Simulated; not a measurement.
# Dielectric response of RbCl (110) films, part 5 of 5

Aim: the electronic and static ε of rocksalt RbCl (110) from films of several thicknesses in a field.

Plane-wave DFT, PBEsol, built-in PAW.

So far. Step 22 (Field on, atoms free, 24 atoms, units 12, field -0.05 …): The dipole is -0.200 e·Å, and the gap on the mesh 4.120 eV. Step 23 (Response with the atoms relaxed, 24 atoms, units 12): The induced dipole is that of a conductor 23.68 Å thick.

### Step 26. A changed input: scf.mixing.preconditioner = "none"

This step: plane-wave DFT, PBEsol, built-in PAW.

System of this step: RbCl (110), 5 units. The cell holds 10 atoms: 5 Rb and 5 Cl. Its edges and angles: a = 4.653 Å, b = 6.580 Å, c = 27.306 Å, α = 90.0°, β = 90.0°, γ = 90.0°. It derives from RbCl (rocksalt RbCl). Vacuum lies along c.

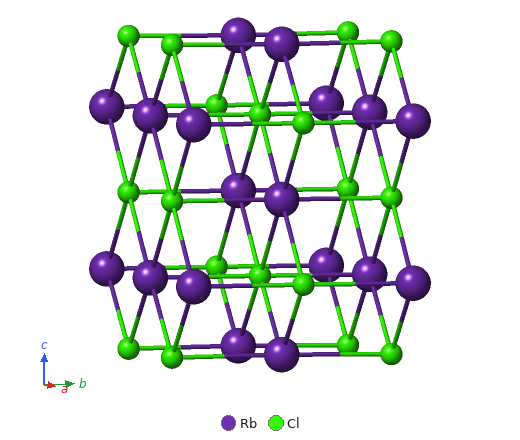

The cell of this step (rubidium purple, chlorine green). 2×1×1 cells are drawn. Some periodic images of atoms are drawn too.

A run with a changed input: it repeats the earlier run at 0.1 V/Å, 5 units with scf.mixing.preconditioner to none.

input.yaml reads:

```yaml
crystal:
  lattice:
    - [4.65276262, 0.0, 0.0]
    - [0.0, 6.58, 0.0]
    - [0.0, 0.0, 27.3055252404]
  atoms:
    - { symbol: Rb, position: [0.5, 0.5, 0.3355484796] }
    - { symbol: Cl, position: [0.5, 0.0, 0.3343292905] }
    - { symbol: Rb, position: [0.0, 0.0, 0.4141302138] }
    - { symbol: Cl, position: [0.0, 0.5, 0.4144841403] }
    - { symbol: Rb, position: [0.5, 0.5, 0.5000000013] }
    - { symbol: Cl, position: [0.5, 0.0, 0.4999999978] }
    - { symbol: Rb, position: [0.0, 0.0, 0.5858697872] }
    - { symbol: Cl, position: [0.0, 0.5, 0.5855158592] }
    - { symbol: Rb, position: [0.5, 0.5, 0.6644515231] }
    - { symbol: Cl, position: [0.5, 0.0, 0.6656707072] }
kpoints:
  mp_grid: { grid: [6, 4, 1] }
hamiltonian:
  xc: pbesol
scf:
  occupations: { method: fixed }
  convergence: { dr2_threshold: 1.0e-10 }
  mixing: { preconditioner: none }
efield:
  axis: 3
  dipole_correction: true
  ramp_position: 0.97
  ramp_width: 0.06
  amplitude: 0.1
output:
  write_potential: true
  write_density: true
  volumetric_format: npy
```

On the command line:

```bash
dft run input.yaml --threads 4 --pin off --max-ram 12288MiB --backend cpu --events-out ev --progress --plain --runs-dir out
```

Numbers of over 12 decimals in the logs are rounded to 6 here.

Log:

```text
[...]
Crystal: 10 atoms, lattice volume = 835.964 Å³
Basis set: ecut = 420 eV, 16305 PW (Γ)
Bands: 50, of which v1, the nominal top of the filled ones, is band 40 counted from 1 (39 counted from 0)
Symmetry: 4 space group operations
k-points: 12 of 24
[...]
SCF iter   1: F=—  HF=-21410.015379 eV  |F-HF|=—  |Δ(HF+E_count)|=         —  Δρ=1.69e-2  dr2=7.18e0  ethr=3.10e-3  p=0.199 e·Å  D=4.30e-2 V/Å  ΔV_dip=-1.17 eV  dr2_dipole=3.54e-3  V_vac-E_F(+/−)=10.17/8.84 eV  ⟨swp⟩=6.6  Hψ=2603  notcnv=0  defer=77
[...]
SCF iter  12: F=-21407.494199 eV  HF=-21407.494199 eV  |F-HF|=2.55e-11  |Δ(HF+E_count)|=  4.58e-10  Δρ=5.02e-8  dr2=1.13e-11  ethr=1.00e-12  p=0.118 e·Å  D=2.55e-2 V/Å  ΔV_dip=-0.70 eV  dr2_dipole=8.59e-15  V_vac-E_F(+/−)=6.35/4.55 eV  ⟨swp⟩=20.7  Hψ=3289  notcnv=0
SCF 1 converged in 12 iterations: F = -21407.494199 eV  dr2 = 1.13e-11
[...]
SCF converged after 12 iterations
[...]
Free energy (F): -21407.494199 eV
[...]
Internal energy: -21407.494199 eV  (E = F + TS)
E sigma→0 (E₀):  -21407.494199 eV
Fermi energy:    -2.455824 eV
Dipole field:    D = 0.025544 V/Å  (p = 0.118008 e·Å, saw-weighted, corrected)
Work function:   not extracted (applied field tilts the vacuum); planar V_es + V_field profile in the machine report
[...]
--- Band table (eV; the first three rows and the last of 12) ---
  k-point 0: bands = [... 36 lower, -2.8212, -2.6587, -2.6318, -2.4558, 1.4859, 1.9915, 2.5409, 2.9521, ... 6 higher]
  k-point 1: bands = [... 36 lower, -2.8475, -2.8319, -2.6353, -2.4664, 1.7752, 2.2954, 2.7973, 3.1633, ... 6 higher]
  k-point 2: bands = [... 36 lower, -3.0026, -2.8425, -2.6414, -2.4769, 2.1662, 2.7137, 2.9955, 3.3813, ... 6 higher]
  k-point 11: bands = [... 36 lower, -2.9690, -2.9673, -2.7475, -2.5885, 3.3976, 3.9223, 3.9278, 4.2061, ... 6 higher]
```

Wall time 21 s (4 threads of Arm Neoverse V1, shared host); peak memory 1.4 GiB; 79 s of CPU time.

This step gave:

```yaml
gap_on_the_k_mesh: 3.942 eV
dipole_along_the_normal: 0.1180 e·Å
```

| quantity | this run | earlier run | difference |
| --- | --- | --- | --- |
| dipole along the normal (e·Å) | 0.1180 | 0.1180 | 4.2e-7 |
| gap on the k-mesh (eV) | 3.942 | 3.942 | 4.4e-6 |

Nothing in the table moves by 0.01 in its unit (for the dipole 0.5 % and 5e-5 e·Å). The run took 12 SCF cycles against 11.

### Step 27. Varying the input

An input spoilt on purpose, to show how the run answers: it repeats the earlier run at 0.1 V/Å, 5 units with efield.ramp_width from 0.06 to 0.9, and scf.max_iter set to 50.

Edit input.yaml of step 26 so:

```diff
@@ -23,3 +23,3 @@
   convergence: { dr2_threshold: 1.0e-10 }
-  mixing: { preconditioner: none }
+  max_iter: 50
 efield:
@@ -28,3 +28,3 @@
   ramp_position: 0.97
-  ramp_width: 0.06
+  ramp_width: 0.9
   amplitude: 0.1
```

Log:

```text
Engine: dft, aarch64-unknown-linux-gnu
Pseudopotentials: kind: paw
Pseudopotential: Rb, paw, valence charge 9, recommended cutoff 420 eV (normal), Rb.paw
Pseudopotential: Cl, paw, valence charge 7, recommended cutoff 420 eV (normal), Cl.paw
Functional definition: PBEsol
  exchange = pbesol_x
  correlation = pbesol_c
Crystal: 10 atoms, lattice volume = 835.964 Å³
Basis set: ecut = 420 eV, 16305 PW (Γ)
Bands: 50, of which v1, the nominal top of the filled ones, is band 40 counted from 1 (39 counted from 0)
Symmetry: 4 space group operations
k-points: 12 of 24
Non-local potential: Rb, projectors of the file, l = 0: 3, l = 1: 2, l = 2: 2
Non-local potential: Cl, projectors of the file, l = 0: 2, l = 1: 2, l = 2: 2
PAW form: soft (Blöchl's): semilocal exchange-correlation on the pseudo side does not see the compensation charge
PAW frozen core: Rb, regenerated for the run's functional, and the local potential with it (the file was generated under x = pbe(κ = 0.804, μ = 0.219515), c = pbe(β = 0.066725))
PAW frozen core: Cl, regenerated for the run's functional, and the local potential with it (the file was generated under x = pbe(κ = 0.804, μ = 0.219515), c = pbe(β = 0.066725))
PAW one-centre angular grid: Rb, 110 points (default); XC on 64 Gauss nodes
PAW one-centre angular grid: Cl, 110 points (default); XC on 64 Gauss nodes
Initial density: superposition of atomic densities (neutral atoms: chi_scale 0, normalization atom, screened)
Initial wavefunctions: pseudopotential atomic-orbital guess
Functional: x = pbesol(κ = 0.804, μ = 0.123457), c = pbesol(β = 0.046)
Error: efield: ion 0 (Rb) at fractional coordinate 0.3355 along the field axis lies inside the sawtooth ramp with 2 of the planes that the density is read on at each end, [0.9596, 0.8804] — the ramp must sit in vacuum (an ion there feels the fictitious reversed slope); set or move the ramp (efield.ramp_position / ramp_width) or move the geometry
```

The job ended after 0.28 s (4 threads; peak memory 0.58 GiB).

The program refused the input before any cycle.

The program's message: “Error: efield: ion 0 (Rb) at fractional coordinate 0.3355 along the field axis lies inside the sawtooth ramp with 2 of the planes that the density is read on at each end, [0.9596, 0.8804] — the ramp m …”

The fault put into the input: a ramp so wide that it reaches the atoms.

### Step 28. Outcome

```
electronic ε from the thickness series : 2.38
static ε from the thickness series     : 4.97
local electronic ε, middle of 12 units : 2.38
```

What this shows: The films give an electronic ε of 2.38 and a static ε of 4.97. The slope of the series and the field inside the thickest film give 2.38 and 2.38, in agreement. Ions raise ε from 2.38 to 4.97. The static value rests on two thicknesses alone. The in-plane lattice constants are held at typed bulk values. Semilocal functionals tend to overestimate the electronic ε a little.

[Logs are printed without paths, hosts, clocks, repeated set-up lines and the standing remarks that a program may print on its own settings, such as how far it seeks lower states.]

[Hosts, paths, dates, database ids (printed as entryN), source tags and the programs' standing remarks are cut or masked in the printed files.]

[Maps of the electrostatic potential energy from the program leave out the sawtooth potential of an applied field or a dipole correction, so their vacuum need not be flat; planar profiles and work functions include it.]
